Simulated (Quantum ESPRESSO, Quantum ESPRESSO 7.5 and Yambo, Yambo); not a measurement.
# SnSeS (1T monolayer (Janus)): bands and cutoff in G0W0 with Yambo

Aim: raise bands and screening cutoff together for SnSeS (1T monolayer (Janus)) and follow gap.

Program: Quantum ESPRESSO 7.5 and Yambo 5.3.0. Level of theory: PBE and many-body steps on it, plane waves. Results are calculated unless marked as measured.

### Step 1. Starting point

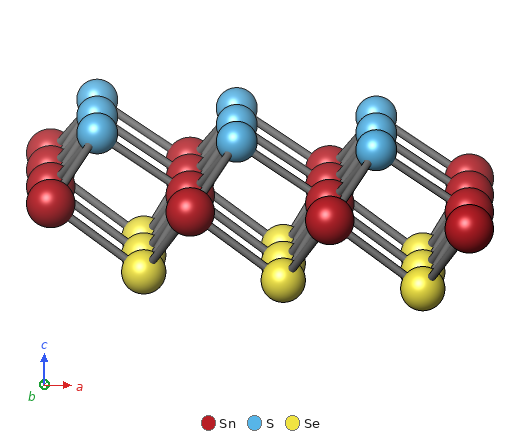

The cell as given, nearly edge on (tin red, sulfur blue, selenium yellow). 3×3×1 cells are drawn. Some periodic images of atoms are drawn too.

The cell holds 3 atoms: 1 Sn, 1 S and 1 Se. Its edges and angles: a = 3.789 Å, b = 3.789 Å, c = 15.000 Å, α = 90.0°, β = 90.0°, γ = 120.0°. Vacuum lies along c.

The structure was relaxed with PBE. The runs that relaxed it are not among those shown.

### Step 2. Empty states on the mesh, 6×6×1 mesh, 266 bands

This step: Quantum ESPRESSO 7.5; DFT, PBE, plane waves, norm-conserving pseudopotentials.

The sums over transitions need many empty states on a uniform mesh; this step solves for them.

The input, pw.in:

```
&control
  calculation = 'nscf'
  prefix = 'x'
  outdir = 'o'
  pseudo_dir = 'pseudo'
/
&system
  ibrav = 0
  nat = 3
  ntyp = 3
  ecutwfc = 78.0
  nbnd = 266
  force_symmorphic = .true.
/
&electrons
  conv_thr = 1e-9
  electron_maxstep = 80
  diago_full_acc = .true.
  diago_thr_init = 5e-6
/
ATOMIC_SPECIES
  Sn 118.71 Sn.upf
  S 32.06 S.upf
  Se 78.971 Se.upf
CELL_PARAMETERS angstrom
  3.7894679122 -0.0000000001 0.0000000000
  -1.8947339561 3.2817754788 0.0000000000
  0.0000000000 0.0000000000 15.0000000000
ATOMIC_POSITIONS crystal
  Sn 0.0000000000 0.0000000000 0.5034423739
  S 0.3333333333 0.6666666667 0.6008067971
  Se 0.6666666667 0.3333333333 0.3957508290
K_POINTS automatic
  6 6 1 0 0 0
```

Launch:

```sh
$ OMP_NUM_THREADS=1 mpirun -n 4 pw.x -nk 4 -in pw.in > pw.out
```

The program printed:

```text
Program PWSCF v.7.5 starts

     This program is part of the open-source Quantum ESPRESSO suite
     for quantum simulation of materials; please cite
         "P. Giannozzi et al., J. Phys.:Condens. Matter 21 395502 (2009);
         "P. Giannozzi et al., J. Phys.:Condens. Matter 29 465901 (2017);
         "P. Giannozzi et al., J. Chem. Phys. 152 154105 (2020);
     in publications or presentations arising from this work. More details at

     Atomic positions and unit cell read from directory:
     o/x.save/

     Message from routine setup:
[...]
k = 0.0000 0.3849 0.0000 ( 14642 PWs)   bands (ev):

[...]
26.3590  26.4147  26.7123  26.9117  27.0633  27.3695  27.5157  27.8408
     [... 22 further rows ...]
    67.4771  67.6476  67.7307  68.0597  68.1475  68.3082  68.5916  68.7189
    69.1611  69.4260

          k =-0.0000-0.5774 0.0000 ( 14660 PWs)   bands (ev):

     [... further k-points ...]

     highest occupied, lowest unoccupied level (ev):    -0.8328    0.1230

     XML data file, pseudopotentials, collected wavefunctions

=------------------------------------------------------------------------------=
   JOB DONE.
=------------------------------------------------------------------------------=
```

It took 100 s on 4 MPI ranks of Arm Neoverse V1, shared host; peak memory 1.6 GiB.

Numbers from this step:

```yaml
gap: 0.9559 eV
k_of_the_valence_top: 0, 0, 0
k_of_the_conduction_bottom: 0, -0.5, 0
least_direct_gap: 1.354 eV
k_points_computed: 7
lowest_point_of_the_top_converged_band_above_the_valence_top: 67.7717 eV
```

On this mesh the gap is 0.956 eV.

The density comes from a self-consistent run that is not shown.

### Step 3. Conversion and set-up

This step: Yambo 5.3.0; conversion and set-up on PBE, plane waves, norm-conserving pseudopotentials.

The states are converted to the many-body program's format and the q mesh is built.

Launch:

```sh
$ (cd o/x.save; p2y > p2y.log; mv SAVE ../..); yambo > setup.log
```

The program printed:

```text
 Yambo, version 5.3.0

 [02] CORE Variables Setup
 =========================

  [02.01] Unit cells
  ==================

  Cell kind             :  HCP
  Atoms in the cell     :  Sn  S  Se
  number of Sn atoms    :  1
  number of S  atoms    :  1
  number of Se atoms    :  1

  List of atomic masses
  Mass of Sn    :  118.7100
  Mass of S     :  32.06000
  Mass of Se    :  78.97100

  List of atomic coordinates    : [cc]
  Sn1       :   0.00000   0.00000  14.27052  order 1
  S1       : -0.35805E-09   4.1344       17.030      order 2
[...]
BZ  Q-points                                      :   36

 K/Q-points units:
 rlu = crystal or reduced units; cc = cartesian coordinates; iku = interal k-units

 Q [1]          [rlu]:  0.000000  0.000000  0.000000
 Q [2]          [rlu]:  0.47490E-17  0.16667       0.0000
 Q [3]          [rlu]:  0.94980E-17  0.33333       0.0000
 Q [4]          [rlu]: -0.14247E-16 -0.50000       0.0000
 Q [5]          [rlu]:  0.166667  0.166667  0.000000
 Q [6]          [rlu]:  0.166667  0.333333  0.000000
 Q [7]          [rlu]:  0.333333  0.333333  0.000000

  [03.01] X indexes
  =================

   [03.01.01] Sigma indexes
   ========================

 [06] Game Over & Game summary
```

### Step 4. 69 bands, 95.2 eV

Now the one-shot GW correction: screening in the RPA, then the self-energy of the levels asked for.

This step: G0W0 on PBE, plane waves, norm-conserving pseudopotentials.

The input, gw1.in:

```
HF_and_locXC
gw0
dyson
ppa
em1d
rim_cut
rim_w
RandQpts= 3000000
RandGvec= 100 RL
CUTGeo= "slab z"
RandGvecW= 9 RL
EXXRLvcs= 78 Ry
VXCRLvcs= 312 Ry
Chimod= "HARTREE"
% BndsRnXp
 1 | 69 |
%
NGsBlkXp= 7 Ry
% LongDrXp
 1 | 1 | 0 |
%
% GbndRnge
 1 | 69 |
%
DysSolver= "n"
ExtendOut
PPAPntXp= 27.21138 eV
% QPkrange
 1 | 1 | 17 | 20 |
 4 | 4 | 17 | 20 |
%
```

Launch:

```sh
$ OMP_NUM_THREADS=1 mpirun -n 4 yambo -F gw1.in -J gw1 -C gw1 > gw1.log
```

The program printed:

```text
 Yambo, version 5.3.0

 [02] CORE Variables Setup
 =========================

  [... cell, symmetries and grids as in the set-up ...]

  [02.05] Energies & Occupations
  ==============================

  [X] === General ===
  [X] Electronic Temperature                        :  0.000000  0.000000 [eV K]
  [X] Bosonic    Temperature                        :  0.000000  0.000000 [eV K]
  [X] Finite Temperature mode                       : no
  [X] El. density                                   :  0.19299E+24 [cm-3]
  [X] Fermi Level                                   : -0.832841 [eV]

  [X] === Gaps and Widths ===
  [X] Conduction Band Min                           :  0.955861 [eV]
  [X] Valence Band Max                              :  0.000000 [eV]
  [X] Filled Bands                                  :  18
  [X] Empty Bands                                   :   19  266
  [X] Direct Gap                                    :  1.353899 [eV]
  [X] Direct Gap localized at k                     :   4
  [X] Indirect Gap                                  :  0.955861 [eV]
  [X] Indirect Gap between kpts                     :   1   4
  [X] Last valence band width                       :  0.768594 [eV]
  [X] 1st conduction band width                     :  1.298304 [eV]

 [03] Transferred momenta grid and indexing
 ==========================================

 IBZ Q-points                                      :   7
 BZ  Q-points                                      :   36

 K/Q-points units:
 rlu = crystal or reduced units; cc = cartesian coordinates; iku = interal k-units

 Q [1]          [rlu]:  0.000000  0.000000  0.000000
 Q [2]          [rlu]:  0.47490E-17  0.16667       0.0000
 Q [3]          [rlu]:  0.94980E-17  0.33333       0.0000
 Q [4]          [rlu]: -0.14247E-16 -0.50000       0.0000
 Q [5]          [rlu]:  0.166667  0.166667  0.000000
 Q [6]          [rlu]:  0.166667  0.333333  0.000000
 Q [7]          [rlu]:  0.333333  0.333333  0.000000

 [04] Coloumb potential Random Integration (RIM)
 ===============================================

 Performing RIM of v_slab

  [04.01] RIM initialization
  ==========================

  * Diagonal components only detected *

  8 x (sBL volume)        :  0.043788 [a.u.]
  sBZ random points       :  3000000
  Points outside the sBZ  :  24001124
  RL volume               :  0.197045 [a.u.]
  Integrated volume       :  0.197035 [a.u.]

  [04.02] RIM integrals
  =====================

  Gamma point sphere radius             :  0.039648 [a.u.]
  Points outside the sphere             :  2398760
  [Int_sBZ(q=0) 1/q^2]*(Vol_sBZ)^(-1/3) =:  7.501584
                                 should be <:  7.795600

  Summary of Coulomb integrals for non-metallic bands |Q|[au] RIM/Bare

  Q [1] 0.100000E-4 0.962284 * Q [2] 0.168858 1.002943
  Q [5] 0.292470 1.025942 * Q [3] 0.337715 1.024230
  Q [6] 0.446755 1.017703 * Q [4] 0.506573 1.014875
  Q [7] 0.584940 1.011225
  Non-periodic chartesian directions : none
  Optical renormalization            :  28.34589 [au]
  Polarizability dimension           : length

 [05] Coloumb potential CutOffslab
 =================================

 Cut directionsZ
 Slab Cutoff:Z
 Symmetry test passed : yes

 [06] Dipoles
 ============

  [06.01] Setup: observables and procedures
  =========================================

  [WARNING] [x,Vnl] slows the Dipoles computation. To neglect it rename the ns.kb_pp file

 [07] Dynamic Dielectric Matrix (PPA)
 ====================================

 [WR./gw1//ndb.pp]---------------------------------------------------------------
  Brillouin Zone Q/K grids (IBZ/BZ)                :    7   36    7   36
  RL vectors                                       :  17509 [WF]
  Coulomb cutoff potential                         : slab z
  Electronic Temperature                           :  0.000000 [K]
  Bosonic    Temperature                           :  0.000000 [K]
  PPA    diel. fun.  energies                      : Perdew, Burke & Ernzerhof(X)+Perdew, Burke & Ernzerhof(C)
[...]
X poles                                          :  100.0000 [o/o]
  RL vectors in the sum                            :  17509
  [r,Vnl] included                                 : yes
  Field direction                                  :  0.707107E-5  0.707107E-5   0.00000
  BZ energy Double Grid                            : no
  BZ energy DbGd points                            : 0
  BZ Q point size factor                           : -1.000000
  X Optical Averaged directions                    : none

 [08] Local Exchange-Correlation + Non-Local Fock
 ================================================

 [VXC] Plane waves :  116949
 [EXS] Plane waves :  14509

 QP @ state[ 1 ] K range:  1  1
 QP @ state[ 1 ] b range:  17  20
 QP @ state[ 2 ] K range:   4   4
 QP @ state[ 2 ] b range:  17  20

 [xc] Functional : Perdew, Burke & Ernzerhof(X)+Perdew, Burke & Ernzerhof(C)
 [xc] LIBXC used to calculate xc functional
  PP Number of Atomic Species                      :  3
  NLCC RL compoments                               :  116949
  PP Number of Atomic Species                      :  3
  NLCC RL compoments                               :  116949

 [xc] E_xc :  -22.20046 [Ha]
      E_xc :  -44.40091 [Ry]

  Local XC kind (lXC) : Perdew, Burke & Ernzerhof(X)+Perdew, Burke & Ernzerhof(C)
  Non-Local XC kind (nlXC) : Hartree-Fock

  Corrections @ K [1] :  [eV]
 <17|nlXC|17> = -16.88432  0.10486E-17 <17|lXC|17> = -13.82535 -0.29503E-17
 <18|nlXC|18> = -16.88432  0.23737E-18 <18|lXC|18> = -13.82535  0.37763E-15
 <19|nlXC|19> = -9.578030 -0.35762E-17 <19|lXC|19> = -12.33337  0.000000
 <20|nlXC|20> = -7.320643  0.14243E-17 <20|lXC|20> = -10.80428  0.000000

  Corrections @ K [4] :  [eV]
 <17|nlXC|17> = -16.06916 -0.11247E-16 <17|lXC|17> = -12.81633  0.000000
 <18|nlXC|18> = -16.36784  0.23617E-17 <18|lXC|18> = -13.42518 -0.14161E-15
 <19|nlXC|19> = -9.279658  0.28487E-17 <19|lXC|19> = -12.02853  0.94408E-16
 <20|nlXC|20> = -6.854845 -0.16430E-17 <20|lXC|20> = -10.56561  0.12391E-15

 [09] Dyson equation: Newton solver
 ==================================

  [09.01] RIM-W interpolation
  ===========================

  [WARNING] RIM-W works only for 2D semiconductors with slab cutoff
  Found compatible q grid: 2D
  q_min[ 1 ]:  0.16667      0.97091E-11   0.0000     [rlu]
   0.166667  0.083333  0.000000 [iku]
  q_min[ 2 ]:  0.47490E-17  0.16667       0.0000     [rlu]
   0.50786E-11  0.16667       0.0000     [iku]
  G-vectors :   9
  G-vectors loaded:   63
  Number of interpolated frequencies:  2

  Evaluating coefficients q = 0
  Evaluating coefficients q = 0

  [09.02] RIM-W integrals
  =======================

  8 x (sBL volume)        :  0.043788 [a.u.]
  sBZ random points       :  3000000
  Points outside the sBZ  :  24001124
  RL volume               :  0.197045 [a.u.]
  Integrated volume       :  0.197035 [a.u.]

  [09.03] RIM integrals
  =====================

  Comparison between head Wc = W - v averages: < Wc > [au] RIM-W/RIM

   < -Wc [Q = 1] > 0.316478E-1 0.353379E-4 * < -Wc [Q = 2] > 0.005284 0.005112
   < -Wc [Q = 3] > 0.101107E-2 0.992566E-3 * < -Wc [Q = 4] > 0.348862E-3 0.344998E-3
   < -Wc [Q = 5] > 0.001463 0.001434 * < -Wc [Q = 6] > 0.495901E-3 0.491035E-3
   < -Wc [Q = 7] > 0.240601E-3 0.239443E-3

  Comparison between head Wc = W - v averages: < Wc > [au] RIM-W/RIM

   < -Wc [G = 1,G`=0] > 0.316478E-1 0.353379E-4 * < -Wc [G = 2,G`=0] >-0.001829 0.000000
   < -Wc [G = 3,G`=0] >-0.001829 0.000000 * < -Wc [G = 4,G`=0] >-0.906054E-5  0.00000
   < -Wc [G = 5,G`=0] >-0.904248E-5  0.00000 * < -Wc [G = 6,G`=0] > 0.143912E-3  0.00000
   < -Wc [G = 7,G`=0] > 0.143891E-3  0.00000 * < -Wc [G = 8,G`=0] >-0.264487E-4  0.00000
   < -Wc [G = 9,G`=0] >-0.264471E-4  0.00000

 [10] G0W0 (W PPA)
 =================

 [  GW  ] Bands range     :    1   69
 [GW/PPA] G damping       :  0.100000 [eV]

 QP @ state[ 1 ] K range:  1  1
 QP @ state[ 1 ] b range:  17  20
 QP @ state[ 2 ] K range:   4   4
 QP @ state[ 2 ] b range:  17  20

  Sc/G bands                                       :    1   69
  Sc/G damping                                     :  0.100000 ev
  Sc bands terminator                              : no
  Sx RL components                                 :  14509

  QP @ state[ 1 ] K range                          :  1  1
  QP @ state[ 1 ] b range                          :  17  20
  QP @ state[ 2 ] K range                          :   4   4
  QP @ state[ 2 ] b range                          :  17  20
  GF energies kind                                 : Perdew, Burke & Ernzerhof(X)+Perdew, Burke & Ernzerhof(C)
  GF WF`s kind                                     : Perdew, Burke & Ernzerhof(X)+Perdew, Burke & Ernzerhof(C)
  Xs energies kind                                 : Perdew, Burke & Ernzerhof(X)+Perdew, Burke & Ernzerhof(C)
  Xs WF`s kind                                     : Perdew, Burke & Ernzerhof(X)+Perdew, Burke & Ernzerhof(C)

 [14] Game Over & Game summary
```

Numbers from this step:

| Quantity | Value |
| --- | --- |
| G0W0 gap on the points computed | 2.520 eV |
| starting gap on the mesh | 0.9559 eV |
| k of the valence top | 0, 0, 0 |
| k of the conduction bottom | 0, -0.5, 0 |
| least direct G0W0 gap on the computed points | 2.756 eV |
| Z at the valence top | 0.7609 |
| Z at the conduction bottom | 0.7720 |

The gap on the mesh goes from 0.96 eV to 2.52 eV, a correction of +1.56 eV.

(Continued in part 2 of 2.)

[Paths, hosts, dates, memory and timing lines, banners, echoed tables and standing remarks are left out of the program output.]

[Logs are printed without paths, hosts, clocks, repeated set-up lines and the standing remarks that a program may print on its own settings, such as how far it seeks lower states.]

[Runs of the session that timed out or met a known fault of the program may be left out.]

[Hosts, paths, dates, database ids (printed as entryN), source tags and the programs' standing remarks are cut or masked in the printed files.]
